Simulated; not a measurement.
# I(V) of Fe(100) / 5.5 Å vacuum / Fe(100), part 2 of 2

How does the current of Fe(100) / 5.5 Å vacuum / Fe(100) depend on the alignment of the two magnets?

unnamed code; plane-wave DFT, PBE, PAW files, collinear spin; density and current solved under bias between two reservoirs (Landauer), atoms on ideal sites; PAW set soft_1.

So far: The structure; Parallel moments.

## Step 2: Parallel moments (continued)

Curves for up to five of the biases; the window between the two Fermi levels is ±V/2. The transmission per spin, zone mean, spin down by energy, zero at the mean Fermi level; read off at these points:

```tsv
energy (eV)	0 V	0.2 V	0.5 V	1 V
-0.60	-	-	-	0.00293
-0.40	-	-	0.0101	0.0118
-0.25	0.0240	0.0166	0.0776	0.00645
-0.20	0.0242	0.0283	0.0434	0.00908
-0.11	0.0562	0.0816	0.0235	0.0174
0.00	0.0807	0.0227	0.0399	0.0371
0.04	0.0973	0.0143	0.0373	0.0446
0.11	0.0790	0.0448	0.0297	0.0602
0.20	0.0604	0.0463	0.0260	0.0547
0.25	0.0747	0.0576	0.0452	0.0506
0.29	-	0.0454	0.0849	0.0532
0.40	-	-	0.0489	0.0316
0.54	-	-	0.0631	0.0806
0.60	-	-	-	0.0334
```

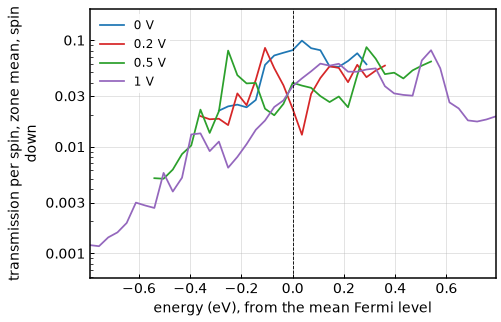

Transmission per spin, zone mean, spin down against energy.

Open channels of the leads at 0 V, zone mean against energy, zero at the Fermi level:

```tsv
energy (eV)	channels left up	channels_left down	channels right up	channels_right down
-0.288	2.13	1.29	2.13	1.29
-0.252	2.22	1.14	2.22	1.14
-0.216	2.24	1.10	2.24	1.10
-0.180	2.15	1.06	2.15	1.06
-0.144	2.15	1.03	2.15	1.03
-0.108	2.13	0.981	2.13	0.981
-0.072	2.04	0.969	2.04	0.969
-0.036	2.03	0.883	2.03	0.883
0.000	1.92	0.870	1.92	0.870
0.036	1.86	0.870	1.86	0.870
0.072	1.82	0.833	1.82	0.833
0.108	1.55	0.821	1.55	0.821
0.144	1.48	0.821	1.48	0.821
0.180	1.31	0.883	1.31	0.883
0.216	1.23	0.907	1.23	0.907
0.252	1.13	0.883	1.13	0.883
0.288	1.10	0.895	1.10	0.895
```

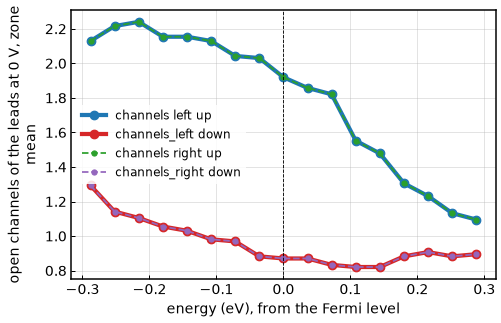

Open channels of the leads at 0 V, zone mean, plotted against energy.

The Hartree potential energy less that at 0 V, planar mean by z:

```tsv
z (Å)	0.2 V (eV)	0.5 V (eV)	1 V (eV)
0	9.1e-4	0.00301	0.00796
5	0.0928	0.232	0.466
10	0.101	0.252	0.505
15	0.100	0.250	0.502
20	0.0995	0.248	0.493
25	0.0978	0.245	0.489
30	0.0968	0.241	0.480
35	-0.0930	-0.238	-0.490
40	-0.0977	-0.243	-0.486
45	-0.0984	-0.246	-0.489
50	-0.0986	-0.247	-0.492
55	-0.0993	-0.248	-0.494
60	-0.0960	-0.239	-0.476
65	-0.00603	-0.0143	-0.0267
```

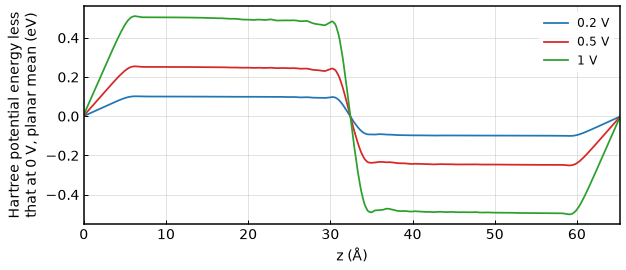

Hartree potential energy less that at 0 V, planar mean, plotted against z.

The biased cycles converged, and the potential of a lead differs from one period to the next by at most 42 meV, within some hundredths of an eV as wanted.

By hand: at 1 V the transmission averages 0.0337 per spin between −V/2 and V/2, so I ≈ G0 T V = 7.748×10⁻⁵ S × 0.0337 × 1 V = 2.6e-6 A, against 2.6e-6 A from the program's sum.

## Step 3: Antiparallel moments

The upper electrode's moments are turned round and all else is kept, so that majority electrons of one side must enter minority states of the other.

Contents of input.yaml:

```yaml
crystal:
  lattice:
    - [2.8665, 0.0, 0.0]
    - [0.0, 2.8665, 0.0]
    - [0.0, 0.0, 65.364]
  atoms:
    - { symbol: Fe, position: [0.0, 0.0, 0.1070925892], spin: 3.0 }
    - { symbol: Fe, position: [0.5, 0.5, 0.1290197968], spin: 3.0 }
    - { symbol: Fe, position: [0.0, 0.0, 0.1509470045], spin: 3.0 }
    - { symbol: Fe, position: [0.5, 0.5, 0.1728742121], spin: 3.0 }
    - { symbol: Fe, position: [0.0, 0.0, 0.1948014197], spin: 3.0 }
    - { symbol: Fe, position: [0.5, 0.5, 0.2167286274], spin: 3.0 }
    - { symbol: Fe, position: [0.0, 0.0, 0.238655835], spin: 3.0 }
    - { symbol: Fe, position: [0.5, 0.5, 0.2605830427], spin: 3.0 }
    - { symbol: Fe, position: [0.0, 0.0, 0.2825102503], spin: 3.0 }
    - { symbol: Fe, position: [0.5, 0.5, 0.3044374579], spin: 3.0 }
    - { symbol: Fe, position: [0.0, 0.0, 0.3263646656], spin: 3.0 }
    - { symbol: Fe, position: [0.5, 0.5, 0.3482918732], spin: 3.0 }
    - { symbol: Fe, position: [0.0, 0.0, 0.3702190808], spin: 3.0 }
    - { symbol: Fe, position: [0.5, 0.5, 0.3921462885], spin: 3.0 }
    - { symbol: Fe, position: [0.0, 0.0, 0.4140734961], spin: 3.0 }
    - { symbol: Fe, position: [0.5, 0.5, 0.4360007038], spin: 3.0 }
    - { symbol: Fe, position: [0.0, 0.0, 0.4579279114], spin: 3.0 }
    - { symbol: Fe, position: [0.0, 0.0, 0.5420720886], spin: -3.0 }
    - { symbol: Fe, position: [0.5, 0.5, 0.5639992962], spin: -3.0 }
    - { symbol: Fe, position: [0.0, 0.0, 0.5859265039], spin: -3.0 }
    - { symbol: Fe, position: [0.5, 0.5, 0.6078537115], spin: -3.0 }
    - { symbol: Fe, position: [0.0, 0.0, 0.6297809192], spin: -3.0 }
    - { symbol: Fe, position: [0.5, 0.5, 0.6517081268], spin: -3.0 }
    - { symbol: Fe, position: [0.0, 0.0, 0.6736353344], spin: -3.0 }
    - { symbol: Fe, position: [0.5, 0.5, 0.6955625421], spin: -3.0 }
    - { symbol: Fe, position: [0.0, 0.0, 0.7174897497], spin: -3.0 }
    - { symbol: Fe, position: [0.5, 0.5, 0.7394169573], spin: -3.0 }
    - { symbol: Fe, position: [0.0, 0.0, 0.761344165], spin: -3.0 }
    - { symbol: Fe, position: [0.5, 0.5, 0.7832713726], spin: -3.0 }
    - { symbol: Fe, position: [0.0, 0.0, 0.8051985803], spin: -3.0 }
    - { symbol: Fe, position: [0.5, 0.5, 0.8271257879], spin: -3.0 }
    - { symbol: Fe, position: [0.0, 0.0, 0.8490529955], spin: -3.0 }
    - { symbol: Fe, position: [0.5, 0.5, 0.8709802032], spin: -3.0 }
    - { symbol: Fe, position: [0.0, 0.0, 0.8929074108], spin: -3.0 }
magnetization:
  spin_polarized: true
kpoints:
  mp_grid: { grid: [7, 7, 1] }
hamiltonian:
  xc: pbe
  pseudopotentials: { kind: paw, paw: { folder: soft_1 } }
scf:
  occupations: { method: fermi_dirac, width: 0.1 }
  max_iter: 80
output:
  current_voltage:
    leads: [[7, 9], [24, 26]]
    bias: [0.2, 0.5, 1.0]
    kmesh: [18, 18]
    de: 0.036
    electrode_ends: [16, 17]
  write_potential: true
  write_density: true
  volumetric_format: npy
```

Launch:

```console
dft run input.yaml --threads 4 --pin off --max-ram 15360MiB --backend cpu --events-out ev --progress --plain --runs-dir out
```

Numbers of over 12 decimals in the logs are rounded to 6 here.

Log:

```text
Engine: dft, aarch64-unknown-linux-gnu
Pseudopotentials: kind: paw
Pseudopotential: Fe, paw, valence charge 16, recommended cutoff 420 eV (normal), soft_1/Fe.paw
Functional definition: PBE
  parameter kappa = 0.804
  parameter beta = 0.066725
  exchange = pbe_x(kappa = kappa, mu = beta*pi^2/3)
  correlation = pbe_c(beta = beta)
Crystal: 34 atoms, lattice volume = 537.084 Å³
Basis set: ecut = 420 eV, 10511 PW (Γ)
Bands: 388, of which v1, the nominal top of the filled ones, is band 272 counted from 1 (271 counted from 0)
Symmetry: 8 space group operations
Space group: P4mm (ITA 99), of the structure as read, at distance tolerance 8.1e-5 Å
Magnetic group: BNS 123.341 (UNI 1001), of the structure as read, at distance tolerance 8.1e-5 Å
k-points: 10 of 49
Non-local potential: Fe, projectors of the file, l = 0: 3, l = 1: 2, l = 2: 3, l = 3: 1
PAW form: soft (Blöchl's): semilocal exchange-correlation on the pseudo side does not see the compensation charge
PAW one-centre angular grid: Fe, 590 points (default); XC on 64 Gauss nodes
Initial density: superposition of atomic densities (neutral atoms: chi_scale 0, normalization atom)
Starting moments: Σ|m| = 102 μB on 34 of 34 sites
Starting magnetic order: antiferromagnet; an inversion exchanges its spin sublattices: spin-degenerate at every k-point
Initial wavefunctions: pseudopotential atomic-orbital guess
Functional: x = pbe(κ = 0.804, μ = 0.219515), c = pbe(β = 0.066725)
SCF iter   1: F=—  HF=-152331.799245 eV  |F-HF|=—  |Δ(HF+E_count)|=         —  Δρ=6.87e-2 (↑6.87e-2 ↓6.87e-2)  dr2=1.37e2  dr2_m=1.35e1  M=-0.001 μB ∫|m|=81.713 μB  β_m=0.30  ethr=3.10e-3  ⟨swp⟩=6.2  Hψ=31851  notcnv=0  defer=757
Mixer restart at iter 1: flushing history
preconditioner: auto → LDOS  [metal: Δε(μ)=0.003 eV  Ē_g=7.726 eV  σ=0.100 eV  W_gap=0.01  n_scr=196 (ndim 8)  ℏωp=26.4 eV  f_vac=0.219  D(μ)=27.95/eV (n_scr^D=242)]
spin=Collinear: LDOS preconditioning applied to the charge; magnetization (m = ρ↑ − ρ↓) channel mixes plain (no charge-response kernel on spin).
SCF iter   2: F=—  HF=-152312.817774 eV  |F-HF|=—  |Δ(HF+E_count)|=    1.90e1  Δρ=2.27e-2 (↑2.27e-2 ↓2.26e-2)  dr2=1.17e1  dr2_m=1.98e0  M=0.000 μB ∫|m|=86.525 μB  β_m=0.32  ethr=3.10e-3  ⟨swp⟩=3.2  Hψ=13807  notcnv=0  defer=1078
SCF iter   3: F=—  HF=-152322.204035 eV  |F-HF|=—  |Δ(HF+E_count)|=    9.39e0  Δρ=1.53e-2 (↑1.53e-2 ↓1.53e-2)  dr2=2.18e-1  dr2_m=1.06e0  M=-0.004 μB ∫|m|=84.978 μB  β_m=0.40  ethr=2.15e-3  ⟨swp⟩=2.7  Hψ=10095  notcnv=0  defer=1092
SCF iter   4: F=—  HF=-152327.915982 eV  |F-HF|=—  |Δ(HF+E_count)|=    5.71e0  Δρ=9.30e-3 (↑9.26e-3 ↓9.30e-3)  dr2=7.95e-1  dr2_m=3.92e-1  M=0.006 μB ∫|m|=84.497 μB  β_m=0.70  ethr=4.01e-5  ⟨swp⟩=2.8  Hψ=15938  notcnv=0  defer=1100
SCF iter   5: F=—  HF=-152331.006867 eV  |F-HF|=—  |Δ(HF+E_count)|=    3.09e0  Δρ=5.93e-3 (↑5.72e-3 ↓5.93e-3)  dr2=4.38e-1  dr2_m=7.21e-2  M=-0.031 μB ∫|m|=85.043 μB  β_m=0.60  ethr=4.01e-5  ⟨swp⟩=2.3  Hψ=12728  notcnv=0  defer=1086
SCF iter   6: F=—  HF=-152331.589883 eV  |F-HF|=—  |Δ(HF+E_count)|=   5.83e-1  Δρ=3.17e-3 (↑3.13e-3 ↓3.17e-3)  dr2=2.19e-1  dr2_m=6.89e-3  M=0.011 μB ∫|m|=84.910 μB  β_m=0.53  ethr=4.01e-5  ⟨swp⟩=2.4  Hψ=14230  notcnv=0  defer=1088
SCF iter   7: F=—  HF=-152331.668200 eV  |F-HF|=—  |Δ(HF+E_count)|=   7.83e-2  Δρ=6.68e-4 (↑5.95e-4 ↓6.68e-4)  dr2=3.51e-2  dr2_m=7.20e-4  M=-0.000 μB ∫|m|=84.616 μB  β_m=0.54  ethr=4.01e-5  ⟨swp⟩=2.0  Hψ=11713  notcnv=0  defer=1084
SCF iter   8: F=—  HF=-152331.670154 eV  |F-HF|=—  |Δ(HF+E_count)|=   1.95e-3  Δρ=3.95e-4 (↑3.83e-4 ↓3.95e-4)  dr2=1.33e-3  dr2_m=4.57e-4  M=0.006 μB ∫|m|=84.533 μB  β_m=0.62  ethr=6.46e-6  ⟨swp⟩=2.0  Hψ=10322  notcnv=0  defer=1084
SCF iter   9: F=—  HF=-152331.670174 eV  |F-HF|=—  |Δ(HF+E_count)|=   2.00e-5  Δρ=2.23e-4 (↑2.23e-4 ↓2.18e-4)  dr2=5.41e-4  dr2_m=1.28e-4  M=-0.002 μB ∫|m|=84.548 μB  β_m=0.58  ethr=2.45e-7  ⟨swp⟩=3.0  Hψ=14614  notcnv=0  defer=1084
[...]
SCF iter  13: F=—  HF=-152331.670114 eV  |F-HF|=—  |Δ(HF+E_count)|=   5.87e-8  Δρ=1.04e-5 (↑1.03e-5 ↓1.04e-5)  dr2=1.96e-6  dr2_m=2.94e-7  M=-0.000 μB ∫|m|=84.546 μB  β_m=0.52  ethr=1.24e-9  ⟨swp⟩=2.6  Hψ=10954  notcnv=0  defer=1084
SCF iter  14: F=—  HF=-152331.670115 eV  |F-HF|=—  |Δ(HF+E_count)|=   1.37e-7  Δρ=3.87e-6 (↑3.65e-6 ↓3.87e-6)  dr2=3.72e-7  dr2_m=4.39e-8  M=0.000 μB ∫|m|=84.546 μB  β_m=0.55  ethr=3.60e-10  ⟨swp⟩=2.2  Hψ=11310  notcnv=0  defer=1084
SCF iter  15: F=—  HF=-152331.670115 eV  |F-HF|=—  |Δ(HF+E_count)|=   1.25e-7  Δρ=1.89e-6 (↑1.87e-6 ↓1.89e-6)  dr2=8.58e-8  dr2_m=9.37e-9  M=-0.000 μB ∫|m|=84.546 μB  β_m=0.57  ethr=6.84e-11  ⟨swp⟩=2.5  Hψ=12544  notcnv=0  defer=1084
SCF iter  16: F=—  HF=-152331.670115 eV  |F-HF|=—  |Δ(HF+E_count)|=   2.94e-8  Δρ=2.12e-6 (↑2.12e-6 ↓1.92e-6)  dr2=3.27e-7  dr2_m=4.64e-9  M=0.000 μB ∫|m|=84.546 μB  β_m=0.50  ethr=1.58e-11  ⟨swp⟩=2.5  Hψ=13395  notcnv=0  defer=1084
SCF iter  17: F=-152331.670115 eV  HF=-152331.670115 eV  |F-HF|=2.26e-8  |Δ(HF+E_count)|=   3.46e-9  Δρ=6.63e-7 (↑6.63e-7 ↓5.99e-7)  dr2=2.43e-8  dr2_m=5.75e-10  M=-0.000 μB ∫|m|=84.546 μB  ethr=1.58e-11  ⟨swp⟩=12.4  Hψ=42778  notcnv=0
SCF 1 converged in 17 iterations: F = -152331.670115 eV  dr2 = 2.43e-8
[...]
bias +0 V, iteration  1: dr2 2.34e-1 eV, mean Fermi level 12.2660 eV
bias +0 V, iteration  2: dr2 1.20e-1 eV, mean Fermi level 12.2683 eV
bias +0 V, iteration  3: dr2 2.36e-3 eV, mean Fermi level 12.2648 eV
bias +0 V, iteration  4: dr2 4.77e-4 eV, mean Fermi level 12.2683 eV
bias +0 V, iteration  5: dr2 7.06e-4 eV, mean Fermi level 12.2679 eV
bias +0 V, iteration  6: dr2 3.44e-4 eV, mean Fermi level 12.2685 eV
bias +0 V, iteration  7: dr2 1.62e-4 eV, mean Fermi level 12.2678 eV
bias +0 V, iteration  8: dr2 3.07e-5 eV, mean Fermi level 12.2688 eV
[...]
bias +0.5 V, iteration 15: dr2 9.73e-6 eV, mean Fermi level 12.2674 eV
bias +0.5 V, iteration 16: dr2 4.61e-7 eV, mean Fermi level 12.2674 eV
bias +0.5 V, iteration 17: dr2 3.76e-7 eV, mean Fermi level 12.2674 eV
bias +0.5 V, iteration 18: dr2 9.39e-7 eV, mean Fermi level 12.2674 eV
```

It took 54 min on 4 threads of Arm Neoverse V1, shared host; peak memory 6.7 GiB.

The run was cut off at the time limit after its SCF loop had closed; no result of it is taken.

## Step 4: Results

```
conductance at 0 V       : 5.7e13 S/m²
current density at 0.2 V : 7.17e12 A/m²
current density at 0.5 V : 1.69e13 A/m²
current density at 1 V   : 3.19e13 A/m²
voltage drop at 1 V      : 0.981 V
```

**Reading.** The junction passes 3.2e13 A/m² at 1 V and has a conductance of 5.7e13 S/m² at 0 V. With 0.060 G0 per surface cell the junction lies between tunnelling and contact. 98.1 % of the bias falls between the cuts in the two leads at 1 V, the rest at the reservoirs. I/V changes by a factor of 0.89 from 0.2 to 1 V: the curve is close to linear between these voltages. The conductance at 0 V is 1.6 times I/V at 0.2 V: the 0 V transmission averaged over ±0.1 eV is 0.060; the step from there to 0.038 is the change of the transmission under bias. On every other k-point the current differs by up to 17 % (at 0.2 V), so the mesh isn't converged. One magnetic start was tried for each arrangement, and the two spins conduct in parallel without mixing.

[Logs are printed without paths, hosts, clocks, repeated set-up lines and the standing remarks that a program may print on its own settings, such as how far it seeks lower states.]

[Hosts, paths, dates, database ids (printed as entryN), source tags and the programs' standing remarks are cut or masked in the printed files.]
